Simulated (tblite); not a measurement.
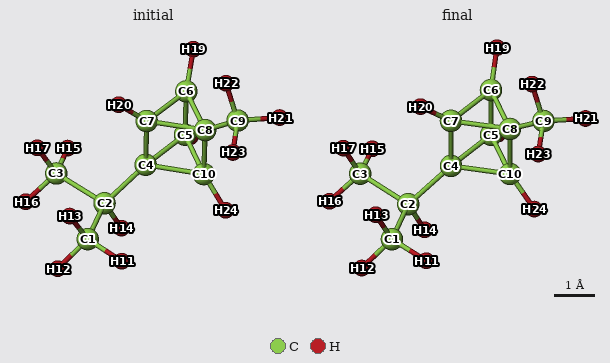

The structure of C10H14 before (left) and after (right) a relaxation, at one scale.

Style: ball-and-stick. Shown from a free direction.

The calculation used GFN2-xTB geometry optimisation, gas phase (tblite). 

What changed between the two?

The largest moves after the best rigid fit, 0.10 Å, are those of H atoms. Largest moves by element: H 0.10 Å, C 0.05 Å. Among the contacts that change: C–C 1.488 → 1.539 Å, C–C 1.502 → 1.546 Å, C–C 1.465 → 1.491 Å, C–H 1.105 → 1.087 Å. Bond angles that change, for instance: C–C–H 135.5° → 131.8°, C–C–H 127.4° → 130.7°, C–C–H 135.0° → 131.6°. The energy falls by 0.225 eV in 47 geometry steps.
